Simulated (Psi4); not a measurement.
**B2PLYP/def2-SVPD (density fitting for correlation) run of SiH4S (Si(SH)H3)**

Aim: the vertical singlet–triplet gap of SiH4S (Si(SH)H3) at B2PLYP/def2-SVPD (density fitting for correlation), from 2 runs. 

The results are computed with Psi4 1.11.

1 further run of the same task is left out (set aside as unsound or not needed).

## (1) Starting point

The species is SiH4S (6 atoms), meant as a singlet with charge 0. SMILES: `[H][Si]([H])([H])S`. The shape is that of a GFN2-xTB optimisation.

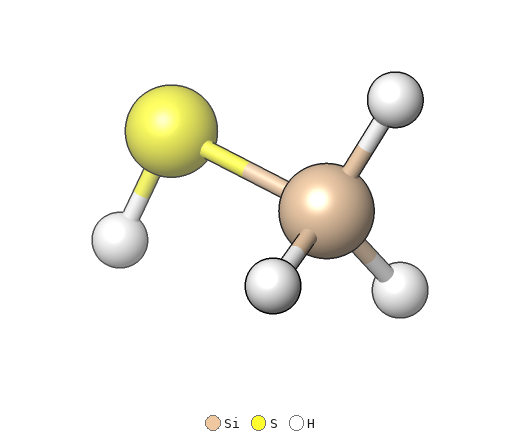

The structure, seen from a chosen angle (silicon light orange, sulfur yellow, hydrogen white).

## (2) The energy at B2PLYP/def2-SVPD (density fitting for correlation)

The input, h4ssi.xyz:

```xyz
6
H4SSi
Si     0.201210    -0.014540    -0.544580
S      0.253720     0.019820     1.601470
H     -1.056810     0.059910     1.795240
H      1.606010    -0.020690    -0.909950
H     -0.503230     1.180600    -0.990160
H     -0.500900    -1.225100    -0.952020
```

The input, run.py:

```python
import numpy as np
from ase.calculators.psi4 import Psi4
from ase.io import read

atoms = read('h4ssi.xyz')
calc = Psi4(atoms=atoms, method='b2plyp', basis='def2-SVPD', memory='1600MB', num_threads=1, charge=0, multiplicity=1, label='calc', reference='rks')
calc.psi4.set_options({'puream': True, 'e_convergence': 1e-09, 'd_convergence': 1e-08, 'scf_type': 'pk', 'dft_radial_points': 99, 'dft_spherical_points': 590, 'num_frozen_docc': 10})
atoms.calc = calc

print(f'energy: {atoms.get_potential_energy():.6f} eV')
```

On the command line:

```bash
$ python run.py
```

calc.dat:

```text
[...]
  Running in c1 symmetry.
[...]
  Nuclear repulsion =   89.527504102436609
[...]
  Multiplicity = 1
[...]
  Nalpha       = 17
  Nbeta        = 17
[...]
    Number of basis functions: 83
[...]
   @RKS iter   1:  -689.50037237478114   -2.85723e-01   2.70380e-03 DIIS/ADIIS
[...]
   @RKS iter  10:  -689.53413840212340   -9.09495e-13   2.21142e-09 DIIS
[...]
    Orbital Energies [Eh]
    ---------------------
    Doubly Occupied:
       1A    -90.132651     2A    -67.247570     3A     -8.360399
       4A     -6.212149     5A     -6.209815     6A     -6.206132
       7A     -5.658724     8A     -3.917258     9A     -3.915288
      10A     -3.915033    11A     -0.835692    12A     -0.622582
      13A     -0.480484    14A     -0.433371    15A     -0.422812
      16A     -0.376186    17A     -0.308210
[...]
  @RKS Final Energy:  -689.53413840212340
   => Energetics <=
    Nuclear Repulsion Energy =             89.5275041024366089
    One-Electron Energy =               -1131.2358148925225123
    Two-Electron Energy =                 375.1145865649198754
    DFT Exchange-Correlation Energy =     -22.9404141769573755
    Empirical Dispersion Energy =           0.0000000000000000
    VV10 Nonlocal Energy =                  0.0000000000000000
    Total Energy =                       -689.5341384021235172
[...]
 Multipole Moments:
 ------------------------------------------------------------------------------------
     Multipole            Electronic (a.u.)      Nuclear  (a.u.)        Total (a.u.)
 ------------------------------------------------------------------------------------
 L = 1.  Multiply by 2.5417464519 to convert [e a0] to [Debye]
 Dipole X            :          0.9011979           -1.2039031           -0.3027053
 Dipole Y            :          0.0198231           -0.0178975            0.0019255
 Dipole Z            :          2.5565433           -3.0322731           -0.4757299
 Magnitude           :                                                    0.5638733
[...]
```

The script printed:

```text
energy: -18765.491313 eV
```

Run time: 8.4 s. Hardware: 1 thread of Intel Xeon 6975P-C (Granite Rapids), shared host; peak memory 1.1 GiB.

## (3) The triplet

The input, job.json:

```json
{
  "schema_name": "qcschema_input",
  "schema_version": 1,
  "molecule": {
    "schema_name": "qcschema_molecule",
    "schema_version": 2,
    "symbols": ["Si", "S", "H", "H", "H", "H"],
    "geometry": [0.38023179, -0.02747662, -1.02910705, 0.47946131, 0.03745437, 3.0263397, -1.99708147, 0.11321349, 3.39251193, 3.03491905, -0.03909843, -1.71955629, -0.95096688, 2.23101066, -1.87113122, -0.94656382, -2.31510348, -1.79905707],
    "molecular_charge": 0,
    "molecular_multiplicity": 3,
    "fix_symmetry": "c1",
    "fix_com": true,
    "fix_orientation": true
  },
  "driver": "energy",
  "model": {
    "method": "b2plyp",
    "basis": "def2-SVPD"
  },
  "keywords": {
    "reference": "uks",
    "puream": true,
    "e_convergence": 1e-09,
    "d_convergence": 1e-08,
    "scf_type": "pk",
    "dft_radial_points": 99,
    "dft_spherical_points": 590,
    "num_frozen_docc": 10,
    "maxiter": 200
  }
}
```

On the command line:

```bash
$ psi4 --qcschema job.json -n 1 --memory 1600MB
```

stdout:

```text
[...]
  Running in c1 symmetry.
[...]
  Nuclear repulsion =   89.527504113511768
[...]
  Multiplicity = 3
[...]
  Nalpha       = 18
  Nbeta        = 16
[...]
    Number of basis functions: 83
[...]
   @UKS iter   1:  -689.27645076421811   -6.18023e-02   2.46242e-03 ADIIS/DIIS
[...]
   @UKS iter  20:  -689.32776812671500   -6.48015e-12   5.09583e-09 DIIS
[...]
   @S^2 Observed:                2.007429457E+00
[...]
    Orbital Energies [Eh]
    ---------------------
    Alpha Occupied:
       1A    -90.233598     2A    -67.267279     3A     -8.462492
       4A     -6.321405     5A     -6.308545     6A     -6.306063
       7A     -5.679488     8A     -3.938620     9A     -3.935699
      10A     -3.935332    11A     -0.938088    12A     -0.654008
      13A     -0.543691    14A     -0.480900    15A     -0.452875
      16A     -0.434586    17A     -0.419209    18A     -0.102415
    Alpha Virtual:
      19A      0.013474    20A      0.043062    21A      0.054397
      22A      0.056577    23A      0.062053    24A      0.064690
      25A      0.065267    26A      0.109424    27A      0.124050
[...]
  @UKS Final Energy:  -689.32776812671500
   => Energetics <=
    Nuclear Repulsion Energy =             89.5275041135117675
    One-Electron Energy =               -1129.2920602756225890
    Two-Electron Energy =                 373.3388408118001962
    DFT Exchange-Correlation Energy =     -22.9020527764042328
    Empirical Dispersion Energy =           0.0000000000000000
    VV10 Nonlocal Energy =                  0.0000000000000000
    Total Energy =                       -689.3277681267150001
[...]
 Multipole Moments:
 ------------------------------------------------------------------------------------
     Multipole            Electronic (a.u.)      Nuclear  (a.u.)        Total (a.u.)
 ------------------------------------------------------------------------------------
 L = 1.  Multiply by 2.5417464519 to convert [e a0] to [Debye]
 Dipole X            :        -11.6951495           12.1349329            0.4397834
 Dipole Y            :         -0.2242588            0.2046195           -0.0196393
 Dipole Z            :        -32.4992062           32.0167038           -0.4825023
 Magnitude           :                                                    0.6531490
[...]
```

The result, in JSON:

```text
{
 "driver": "energy",
 "model": {
  "method": "b2plyp",
  "basis": "def2-SVPD"
 },
 "success": true,
 "return_result": -689.4099525809897,
 "properties": {
  "calcinfo_nbasis": 83,
  "calcinfo_nmo": 83,
  "calcinfo_nalpha": 18,
  "calcinfo_nbeta": 16,
  "calcinfo_natom": 6,
  "nuclear_repulsion_energy": 89.52750411351177,
  "return_energy": -689.4099525809897,
  "scf_one_electron_energy": -1129.2920602756226,
  "scf_two_electron_energy": 373.3388408118002,
  "scf_xc_energy": -22.902052776404233,
  "scf_dipole_moment": [0.439783403040213, -0.019639305801062018, -0.4825023011100029],
  "scf_total_energy": -689.327768126715,
  "scf_iterations": 20
 }
}
```

Run time: 21 s. Hardware: 1 thread of Intel Xeon 6975P-C (Granite Rapids), shared host; peak memory 1.1 GiB.

## (4) What came out

At B2PLYP/def2-SVPD (density fitting for correlation), 10 core orbitals frozen:

```
                                                         quantity          value
                                            singlet: total energy  -689.61909 Eh
                       singlet: HOMO energy (SCF part's orbitals)       -8.39 eV
                       singlet: LUMO energy (SCF part's orbitals)        0.74 eV
                     singlet: HOMO–LUMO gap (SCF part's orbitals)        9.13 eV
                                            triplet: total energy  -689.40995 Eh
triplet: HOMO energy (SCF part's orbitals) (highest over α and β)       -2.79 eV
                                                    triplet: ⟨S²⟩          2.007
                 vertical energy of the triplet above the singlet       5.691 eV
```

**Reading.** At this shape the triplet lies 5.69 eV (549 kJ/mol) above the singlet.
